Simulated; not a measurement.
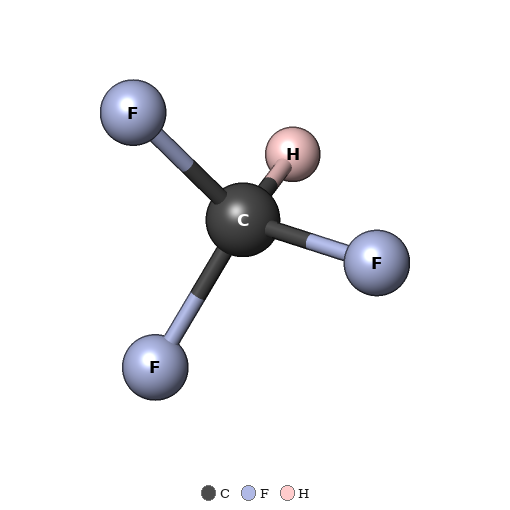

Harmonic vibrations computed with RKS PBE0-D4/def2-TZVP at a stationary point of the same level.

Q: Minimum or transition state?

A: A minimum: no imaginary frequency, and the lowest mode lies at 510 cm⁻¹.

Q: List the wavenumbers.

A: 9 modes: 510, 510, 707, 1159, 1180, 1180, 1397, 1397, 3131 cm⁻¹.

The PBE0-D4/def2-TZVP vibrational analysis behind this (5 atoms in its input) needed 26 s of wall time on 2 threads (processor not recorded). The program was a development build.
